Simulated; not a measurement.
# C2H5InO (SMILES C[C](=O)[InH2]): methods side by side

C2H5InO: 9 atoms, total charge 0, spin state singlet. As SMILES, `C[C](=O)[InH2]`. The shape was relaxed beforehand at B3LYP/def2-SVP.

```jsonl
{"atom": "C", "x (Å)": "0.3512", "y (Å)": "1.2072", "z (Å)": "-0.8531"}
{"atom": "C", "x (Å)": "0.6029", "y (Å)": "-0.0785", "z (Å)": "-0.1019"}
{"atom": "O", "x (Å)": "1.6969", "y (Å)": "-0.5986", "z (Å)": "-0.0456"}
{"atom": "In", "x (Å)": "-0.8779", "y (Å)": "-1.3137", "z (Å)": "1.0520"}
{"atom": "H", "x (Å)": "1.2788", "y (Å)": "1.5763", "z (Å)": "-1.3199"}
{"atom": "H", "x (Å)": "-0.4211", "y (Å)": "1.0370", "z (Å)": "-1.6226"}
{"atom": "H", "x (Å)": "-0.0521", "y (Å)": "1.9633", "z (Å)": "-0.1578"}
{"atom": "H", "x (Å)": "-1.6028", "y (Å)": "-2.6917", "z (Å)": "0.2700"}
{"atom": "H", "x (Å)": "-0.9758", "y (Å)": "-1.1015", "z (Å)": "2.7786"}
```

Each level gives the dissociation energy of the H5–C1 bond into doublet H and doublet C2H4InO (shapes relaxed at B3LYP/def2-SVP, no zero-point term) (eV). The values are calculated.

```tsv
level	kind	program	value (eV)	CPU time (all runs)
HF/def2-SVP (core potential)	Hartree–Fock	unnamed code	2.96	2.5 s
PBE/def2-SVP (core potential)	GGA	unnamed code	3.78	5.5 s
r2SCAN/def2-SVP (core potential)	meta-GGA	unnamed code	3.77	12 s
B3LYP/def2-SVP (core potential)	global hybrid	unnamed code	3.83	6.8 s
wB97M-V/def2-SVP (core potential)	range-separated hybrid	unnamed code	3.92	29 s
```

Spin-orbit coupling, which can split open shells on such heavy atoms by tenths of an eV, is left out. The values span 2.96 to 3.92 eV. Hartree–Fock misses the correlation of the electron pair that is broken and comes out low. Measured bond enthalpies also hold zero-point and thermal terms, a few tenths of an eV less. CPU times are rough (shared hosts): they show what a rung costs within a factor of a few.

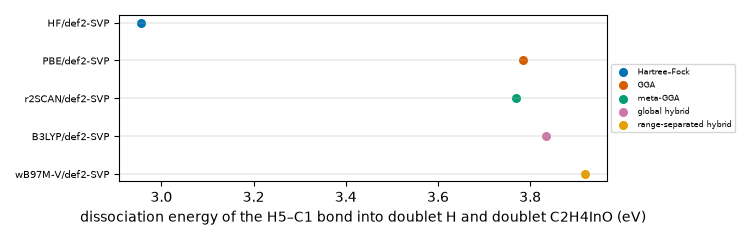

The values of the table, level by level.
